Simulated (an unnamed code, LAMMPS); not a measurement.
# Localised basis functions on amorphous poly(propylene oxide) (as short chains C35O12H72) at 380 K (238 atoms), part 3 of 4

Wanted: errors and times of a linear-scaling basis for amorphous poly(propylene oxide) (as short chains C35O12H72) at 380 K (238 atoms). A setting counts as converged where the r.m.s. difference of forces stays under 1 % of the r.m.s. force.

unnamed code; Kohn-Sham DFT, PBE+D3(BJ), PAW (set soft_2), plane waves.

The cell: 70 C, 24 O and 144 H. The network of contacts between molecules at the start is that of the classical potential that made the cell. The density was typed from a rule of thumb and may lie off the real one at this temperature. Only the Γ point is sampled, in a cell whose shortest periodic width is 13 Å.

So far. Step 11 (Support functions medium, density matrix cut at 12 Å): Forces differ from the reference by 0.48 meV/Å r.m.s., 0.051 % of their size, well within a tolerance of 1 %; the energy by -0.45 meV/atom. It took 3.6 times the reference's time (shared host, so rough).

## (12) Support functions medium, density matrix cut at 15 Å

Level of this step: Kohn-Sham DFT, PBE+D3(BJ), PAW (set soft_2), localised support functions (medium), truncated density matrix (unnamed code).

Cutting the density matrix at a range is meant to remove the step that grows fastest with size; it needs a cell with a gap. Besides, the program derives a nominal cutoff of 464 eV for this run, against the reference's 750.

The input, input.yaml:

```yaml
crystal:
  lattice:
    - [13.44478, 0.0, 0.0]
    - [0.0, 13.44478, 0.0]
    - [0.0, 0.0, 13.44478]
  atoms:
    [... the 238 atom lines of step 3 ...]
kpoints:
  mp_grid: { grid: [1, 1, 1] }
hamiltonian:
  xc: pbe
  dispersion: d3bj
scf:
  occupations: { method: fermi_dirac, width: 0.025 }
  eigensolver:
    kind:
      support_functions:
        accuracy: medium
        density_matrix: { truncated: { cutoff_radius: 15.0 } }
  max_iter: 150
output:
  forces: true
```

Command:

```sh
$ dft run input.yaml --threads 8 --pin off --max-ram 15872MiB --backend cpu --events-out ev --progress --plain --runs-dir out
```

Numbers of over 12 decimals in the logs are rounded to 6 here.

The log of the run:

```text
[...]
Crystal: 238 atoms, lattice volume = 2430.307 Å³
Basis set: ecut = 464 eV, 55179 PW (Γ), exchange–correlation on 240×240×240 points (8 copies of the dense FFT grid, shifted against one another)
Bands: 304, of which v1, the nominal top of the filled ones, is band 284 counted from 1 (283 counted from 0)
Symmetry: 1 space group operations
k-points: 1
[...]
SCF iter   1: F=—  HF=-33562.166513 eV  |F-HF|=—  |Δ(HF+E_count)|=         —  Δρ=1.21e-1  dr2=3.58e2  ethr=1.00e-1
[...]
SCF iter  12: F=—  HF=-33475.693945 eV  |F-HF|=—  |Δ(HF+E_count)|=   1.85e-3  Δρ=1.84e-5  dr2=1.99e-5  ethr=1.07e-8  κ⁻¹=6.5e-5(r=7)
SCF iter  13: F=-33475.695394 eV  HF=-33475.695394 eV  |F-HF|=5.83e-7  |Δ(HF+E_count)|=   1.45e-3  Δρ=7.69e-6  dr2=3.37e-6  ethr=3.50e-9
[...]
SCF 1 converged in 13 iterations: F = -33475.713524 eV  dr2 = 3.37e-6
[...]
SCF converged after 13 iterations
[...]
Free energy (F): -33475.713524 eV
[...]
Internal energy: -33475.713524 eV  (E = F + TS)
E sigma→0 (E₀):  -33475.713524 eV
Fermi energy:    1.396254 eV
[...]
Σ components = -33475.713524   (vs F -33475.713524, Δ=0.00e0)
--- Forces (eV/Å), atoms counted from 1 ---
  atom   1  C      0.30992325     0.89347542    -1.10884842
  atom   2  O      0.01598898    -0.32525139     0.22155969
  atom   3  C      0.59291791     0.36821851    -1.27518357
  atom   4  C      0.37199975    -1.56836922     0.82131905
[...]
atom 238  H     -0.08460680     0.35030949    -0.05363725
  max |Σ_I F_I| component: 1.27e-3 eV/Å
[...]
```

The job ended after 1.8 min (8 threads of Arm Neoverse V2, shared host; peak memory 6.9 GiB).

Keys that differ from the reference: basis.ecutwfc removed, support_functions.accuracy = "medium", support_functions.density_matrix.truncated.cutoff_radius = 15.0 and scf.max_iter = 150.

Forces differ from the reference by 0.48 meV/Å r.m.s., 0.051 % of their size, well within a tolerance of 1 %; the energy by -0.45 meV/atom. It took 3.6 times the reference's time (shared host, so rough).

## (13) Support functions medium, density matrix cut at 20 Å

Cutting the density matrix at a range is meant to remove the step that grows fastest with size; it needs a cell with a gap. Besides, the program derives a nominal cutoff of 464 eV for this run, against the reference's 750.

Edit input.yaml of step 12 so:

```diff
@@ -18,3 +18,3 @@
         accuracy: medium
-        density_matrix: { truncated: { cutoff_radius: 15.0 } }
+        density_matrix: { truncated: { cutoff_radius: 20.0 } }
   max_iter: 150
```

The log of the run:

```text
[...]
Crystal: 238 atoms, lattice volume = 2430.307 Å³
Basis set: ecut = 464 eV, 55179 PW (Γ), exchange–correlation on 240×240×240 points (8 copies of the dense FFT grid, shifted against one another)
Bands: 304, of which v1, the nominal top of the filled ones, is band 284 counted from 1 (283 counted from 0)
Symmetry: 1 space group operations
k-points: 1
[...]
SCF iter   1: F=—  HF=-33562.166513 eV  |F-HF|=—  |Δ(HF+E_count)|=         —  Δρ=1.21e-1  dr2=3.58e2  ethr=1.00e-1
[...]
SCF iter  12: F=—  HF=-33475.693945 eV  |F-HF|=—  |Δ(HF+E_count)|=   1.85e-3  Δρ=1.84e-5  dr2=1.99e-5  ethr=1.07e-8  κ⁻¹=6.5e-5(r=7)
SCF iter  13: F=-33475.695394 eV  HF=-33475.695394 eV  |F-HF|=5.83e-7  |Δ(HF+E_count)|=   1.45e-3  Δρ=7.69e-6  dr2=3.37e-6  ethr=3.50e-9
[...]
SCF 1 converged in 13 iterations: F = -33475.713524 eV  dr2 = 3.37e-6
[...]
SCF converged after 13 iterations
[...]
Free energy (F): -33475.713524 eV
[...]
Internal energy: -33475.713524 eV  (E = F + TS)
E sigma→0 (E₀):  -33475.713524 eV
Fermi energy:    1.396254 eV
[...]
Σ components = -33475.713524   (vs F -33475.713524, Δ=0.00e0)
--- Forces (eV/Å), atoms counted from 1 ---
  atom   1  C      0.30992325     0.89347542    -1.10884842
  atom   2  O      0.01598898    -0.32525139     0.22155969
  atom   3  C      0.59291791     0.36821851    -1.27518357
  atom   4  C      0.37199975    -1.56836922     0.82131905
[...]
atom 238  H     -0.08460680     0.35030949    -0.05363725
  max |Σ_I F_I| component: 1.27e-3 eV/Å
[...]
```

The job ended after 1.8 min (8 threads; peak memory 6.9 GiB; 14 min of CPU time).

Keys that differ from the reference: basis.ecutwfc removed, support_functions.accuracy = "medium", support_functions.density_matrix.truncated.cutoff_radius = 20.0 and scf.max_iter = 150.

Forces differ from the reference by 0.48 meV/Å r.m.s., 0.051 % of their size, well within a tolerance of 1 %; the energy by -0.45 meV/atom. It took 3.6 times the reference's time (shared host, so rough).

## (14) A changed input

A doubtful change is made on purpose, to see how the program answers.

This step: Kohn-Sham DFT, PBE+D3(BJ), PAW (set soft_2), localised support functions (low), truncated density matrix (unnamed code).

input.yaml, the sections that differ from step 13:

```yaml
scf:
  occupations: { method: fermi_dirac, width: 0.025 }
  eigensolver:
    kind:
      support_functions: { accuracy: low, density_matrix: { truncated: {} } }
  max_iter: 50
output:
  forces: true
  eigenvalues: true
  populations: true
# crystal, kpoints, hamiltonian: as in step 13
```

The log of the run:

```text
Error: 2 input errors — fix all and re-run
  1. scf.eigensolver.kind.support_functions.density_matrix.truncated with output.eigenvalues: true / output.band_residual_tolerance — output.eigenvalues: true solves for levels over bands that are not computed with a truncated density matrix; leave output.eigenvalues out, or use density_matrix: full
  2. scf.eigensolver.kind.support_functions.density_matrix.truncated with output.populations / output.dos.projected / output.hubbard — populations and occupation matrices are of bands that are not computed with a truncated density matrix; use density_matrix: full
```

The job ended after 0.03 s (8 threads; peak memory 0.032 GiB).

The run ended with an error.

The program's message: “Error: 2 input errors — fix all and re-run”

The fault in the input: levels asked of a truncated density matrix (basis.ecutwfc removed, support_functions.accuracy = "low" and support_functions.density_matrix.truncated = {}). The fix is to ask for no levels or populations, or keep the full density matrix.

## (15) With scf.convergence.dr2_threshold = 1e-11 and total_charge = -1

Changed here: scf.convergence.dr2_threshold = 1e-11 and total_charge = -1.

This step: Kohn-Sham DFT, PBE+D3(BJ), PAW (set soft_2), plane waves (unnamed code).

input.yaml, the sections that differ from step 14:

```yaml
scf:
  occupations: { method: fermi_dirac, width: 0.025 }
  convergence: { dr2_threshold: 1.0e-11 }
output:
  forces: true
  stress: true
  populations: intrinsic
  dos:
    method: { smearing: { sigma: 0.15 } }
    de: 0.1
    projected: { site_lists: { C: [C], H: [H], O: [O] } }
  eigenvalues: true
total_charge: -1
# crystal, kpoints, hamiltonian: as in step 14
```

The log of the run:

```text
[...]
Crystal: 238 atoms, lattice volume = 2430.307 Å³
Basis set: ecut = 420 eV, 47401 PW (Γ), exchange–correlation on 180×180×180 points (8 copies of the dense FFT grid, shifted against one another)
Bands: 523, of which v1, the nominal top of the filled ones, is band 285 counted from 1 (284 counted from 0)
Symmetry: 1 space group operations
[...]
k-points: 1
[...]
SCF iter   1: F=—  HF=-33471.284006 eV  |F-HF|=—  |Δ(HF+E_count)|=         —  Δρ=5.13e-3  dr2=8.36e-1  ethr=1.77e-3  ⟨swp⟩=6.0  Hψ=2397  notcnv=0  defer=50
[...]
SCF iter  35: F=—  HF=-33471.203270 eV  |F-HF|=—  |Δ(HF+E_count)|=  7.28e-12  Δρ=1.56e-8  dr2=1.32e-11  ethr=1.00e-12  ⟨swp⟩=1.0  Hψ=296  notcnv=0  defer=227
SCF iter  36: F=-33471.203270 eV  HF=-33471.203270 eV  |F-HF|=3.64e-11  |Δ(HF+E_count)|=    0.00e0  Δρ=8.45e-9  dr2=4.89e-12  ethr=1.00e-12  ⟨swp⟩=15.0  Hψ=3525  notcnv=0
SCF 1 converged in 36 iterations: F = -33471.203270 eV  dr2 = 4.89e-12
[...]
SCF converged after 36 iterations
Free energy (F): -33471.203270 eV
[...]
Internal energy: -33471.168065 eV  (E = F + TS)
E sigma→0 (E₀):  -33471.185668 eV
Entropy (-TS):   -0.035205 eV (-0.148 meV/atom)
Fermi energy:    3.597932 eV
[...]
Σ components = -33471.203270   (vs F -33471.203270, Δ=0.00e0)
--- Forces (eV/Å), atoms counted from 1 ---
  atom   1  C      0.30356821     0.86920667    -1.12915155
  atom   2  O      0.07599456    -0.29251269     0.26330176
  atom   3  C      0.55747611     0.30755697    -1.34503715
  atom   4  C      0.41741233    -1.57516735     0.88575133
[...]
atom 238  H     -0.08909564     0.34960491    -0.04679641
  max |Σ_I F_I| component: 1.79e-6 eV/Å
--- Stress (GPa, compression-positive) ---
        0.756619      -0.084692       0.254141
       -0.084692       1.093219       0.249243
        0.254141       0.249243       1.841055
  P = ⅓ Tr σ = 1.2303 GPa (12.303 kbar)
--- Band table (eV) ---
[...]
--- intrinsic populations: 238 sites ---
  site symbol       q [e]
     0      C      4.2965
     1      O      6.3967
     2      C      4.1530
[...]
237      H      0.8548
  spilling = 0.000000 (of n_electrons = 569.000000)
```

Run time: 51 s. Hardware: 8 threads; peak memory 3.5 GiB; 6.4 min of CPU time.

Forces differ from the reference by 21 meV/Å r.m.s., 2.3 % of their size. It took 51 s and 36 cycles; the reference's time can't be set against it, since the two runs asked for unlike analyses.

Runs without a result: support functions medium, density matrix cut at 6 Å (refused).

## (16) All settings compared

Each row is set against the plane-wave reference (Kohn-Sham DFT, PBE+D3(BJ), PAW (set soft_2), plane waves; r.m.s. force component 0.954 eV/Å). Energies are set beside the reference only for runs with its functional, potentials and electron count. Times are for 8 threads of Arm Neoverse V2, shared host. The reference's time includes the DOS, the stress and grids, which some other runs skip.

```csv
run,"Δ force, r.m.s. (meV/Å)",share of r.m.s. force (%),Δ energy (meV/atom),Δ gap (eV),cycles,time,host memory (GiB)
reference,-,-,-,-,11,31 s,3.4
plane waves at 750 eV (750 eV),5.45,0.571,-3.51,5.0e-4,10,30 s,7.2
scf.convergence.dr2_threshold = 1e-11 and total_charge = -1,21.5,2.25,-,-,36,51 s,3.5
```

## (17) The ladder side by side

Each row is set against the run with plane waves at 750 eV (Kohn-Sham DFT, PBE+D3(BJ), PAW (set soft_2), plane waves; r.m.s. force component 0.953 eV/Å). Energies are set beside the reference only for runs with its functional, potentials and electron count. Times are for 8 threads of Arm Neoverse V2, shared host.

```csv
run,"Δ force, r.m.s. (meV/Å)",share of r.m.s. force (%),Δ energy (meV/atom),Δ gap (eV),cycles,time,host memory (GiB)
reference,-,-,-,-,10,30 s,7.2
support functions medium,0.461,0.0484,-0.448,-3.0e-4,13,1.9 min,7.1
support functions low,0.509,0.0534,-0.435,-6.0e-4,12,60 s,4.9
support functions high,0.372,0.0391,-0.466,1.0e-4,17,5.3 min,12
"support functions medium, density matrix cut at 8 Å",0.483,0.0507,-0.449,-,13,1.8 min,6.9
"support functions medium, density matrix cut at 10 Å",0.483,0.0507,-0.449,-,13,1.8 min,6.9
"support functions medium, density matrix cut at 12 Å",0.483,0.0507,-0.449,-,13,1.8 min,6.9
"support functions medium, density matrix cut at 15 Å",0.483,0.0507,-0.449,-,13,1.8 min,6.9
"support functions medium, density matrix cut at 20 Å",0.483,0.0507,-0.449,-,13,1.8 min,6.9
```

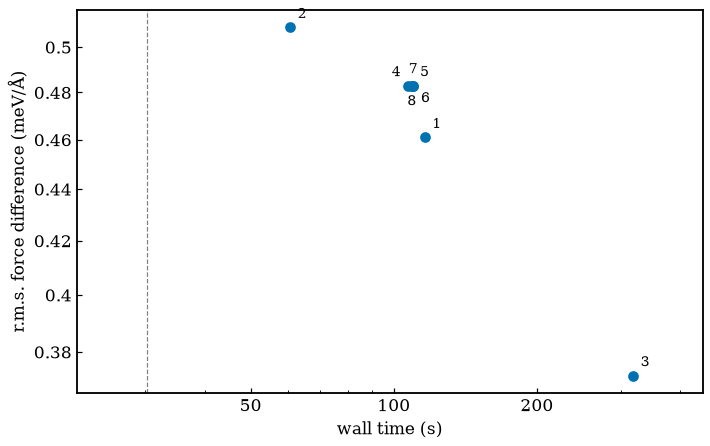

Force difference from the reference against wall time; the dashed line marks the reference's time. Points: 1 support functions medium; 2 support functions low; 3 support functions high; 4 support functions medium, density matrix cut at 8 Å; 5 support functions medium, density matrix cut at 10 Å; 6 support functions medium, density matrix cut at 12 Å; 7 support functions medium, density matrix cut at 15 Å; 8 support functions medium, density matrix cut at 20 Å.

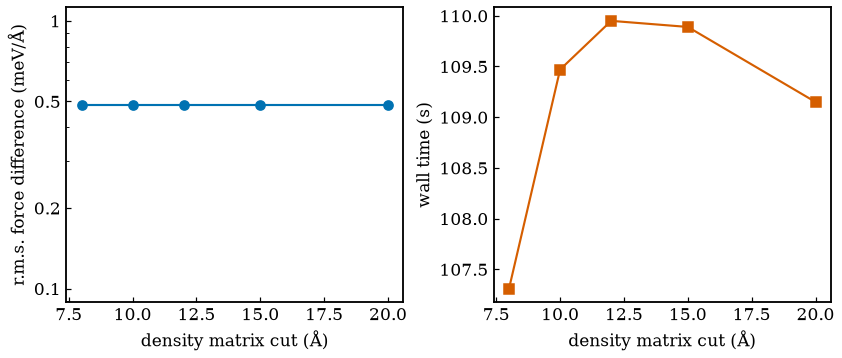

Force difference and time against the density matrix cut.

## (18) The first run in detail

The first run, on the default basis, asked for the full analyses, so its electronic structure is set out here.

Length of the force by element:

```
element  coordination  atoms  mean length of the force (eV/Å)  spread  least  most
      C           all     70                             2.09   0.796  0.471  3.92
      H           all    144                             1.13   0.637  0.153  2.83
      O           all     24                             1.41   0.667  0.394  3.61
```

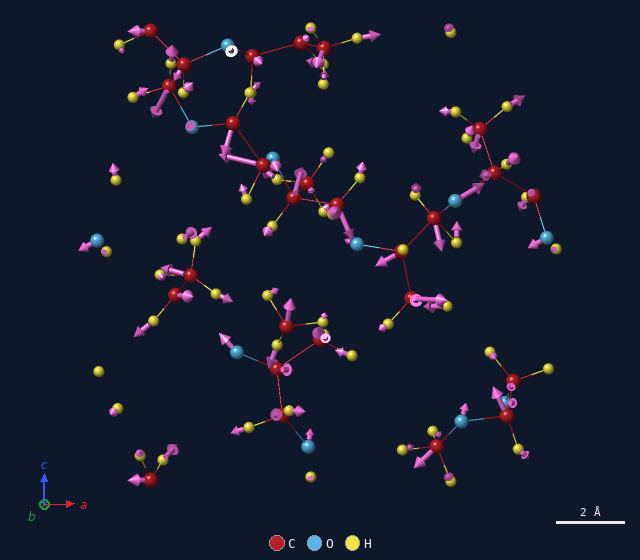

Forces as arrows; the longest in the cell is 3.92 eV/Å. Drawn is a slice 4 Å thick, seen along the normal of the ac plane. Bonds to atoms that aren't drawn are left out.

Löwdin charges by element (they lack the spilled electrons, 0.031 e an atom on average):

```
element  coordination  atoms  mean charge (e)  spread   least    most
      C           all     70           -0.147   0.237  -0.507   0.133
      H           all    144            0.181   0.018   0.143   0.232
      O           all     24           -0.354  0.0114  -0.378  -0.332
```

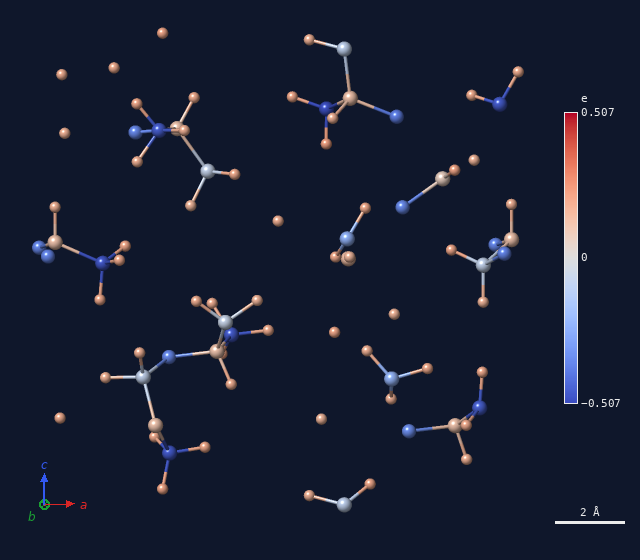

Atoms coloured by Löwdin charge. Drawn is a slice 4 Å thick, seen along the normal of the ac plane. Bonds to atoms that aren't drawn are left out.

Density of states as counts of states in windows of 1 eV (from the Fermi level), total and the larger projections:

| from (eV) | to (eV) | total | C p | H s | O p |
| --- | --- | --- | --- | --- | --- |
| -10 | -9 | 33.2 | 18.5 | 5.4 | 7.5 |
| -9 | -8 | 48.8 | 28.0 | 8.3 | 10.3 |
| -8 | -7 | 50.7 | 29.1 | 10.6 | 9.1 |
| -7 | -6 | 65.1 | 37.1 | 18.2 | 7.6 |
| -6 | -5 | 68.2 | 37.1 | 19.6 | 9.6 |
| -5 | -4 | 53.0 | 22.4 | 12.0 | 16.0 |
| -4 | -3 | 20.1 | 5.6 | 3.5 | 10.0 |
| -3 | -2 | 40.3 | 5.7 | 5.6 | 27.9 |
| -2 | -1 | 0.2 | 0.0 | 0.0 | 0.2 |
| -1 | 2 | 0.0 | 0.0 | 0.0 | 0.0 |
| 2 | 3 | 15.0 | 1.8 | 5.5 | 0.2 |
| 3 | 4 | 41.3 | 9.5 | 12.1 | 1.5 |
| 4 | 5 | 56.4 | 13.0 | 15.1 | 2.2 |

Between -24 and -10 eV lie 188 more states.

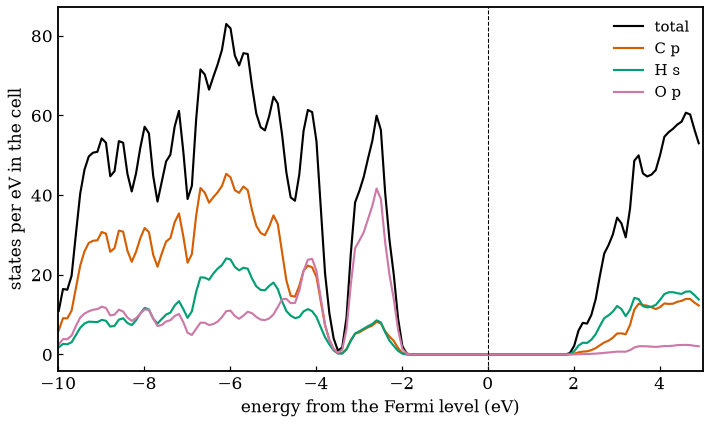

Total and projected density of states, with the broadening of the input.

The levels nearest the highest filled one (over half full), pooled over k-points and spins:

```
level less the highest filled one (eV)  occupation
                                -0.301           2
                                -0.266           2
                                -0.230           2
                                -0.104           2
                               -0.0564           2
                                     0           2
                                  4.37           0
                                  4.62           0
                                  4.79           0
                                  4.88           0
                                  4.92           0
                                  5.02           0
```

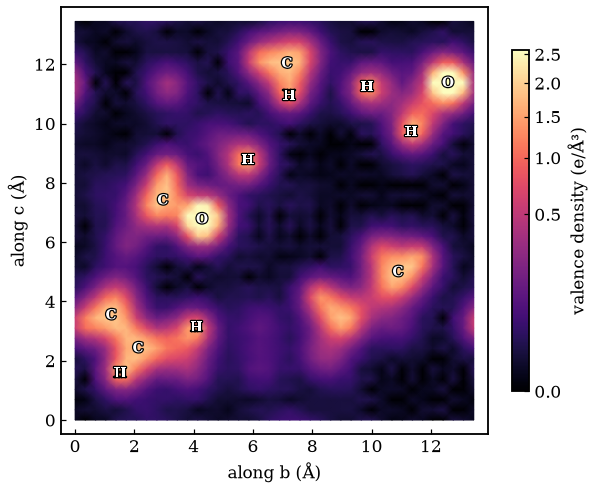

Valence density in the bc plane at fractional x = 0.121, with atoms of C and O and H within 0.2 Å of it. It is the smooth field of the valence electrons, not physical close to the nuclei. The map starts off the cell's origin, so that atoms lie inside it. The colour scale is stretched toward low values.

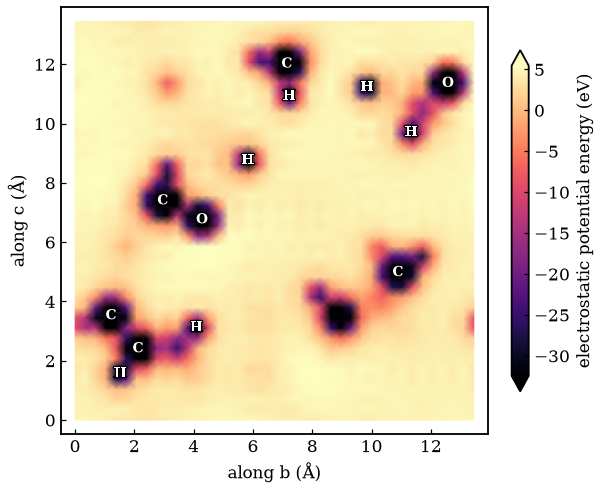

Electrostatic potential energy in the bc plane at fractional x = 0.121, with atoms of C and O and H within 0.2 Å of it. With pseudopotentials it is smooth inside the atoms' cores, unlike the true potential. The map starts off the cell's origin, so that atoms lie inside it.

Mean Löwdin charges: C -0.15, H +0.18, O -0.35 e (they miss 1.3 % of the electrons, so they add up to more than the cell's charge). The largest share in the top eV of filled states is O p (70 % of the projected weight), and in the lowest eV of empty states H s (54 % of the projected weight).

[end of part 3 of 4]

[Logs are printed without paths, hosts, clocks, repeated set-up lines and the standing remarks that a program may print on its own settings, such as how far it seeks lower states.]

[Hosts, paths, dates, database ids (printed as entryN), source tags and the programs' standing remarks are cut or masked in the printed files.]
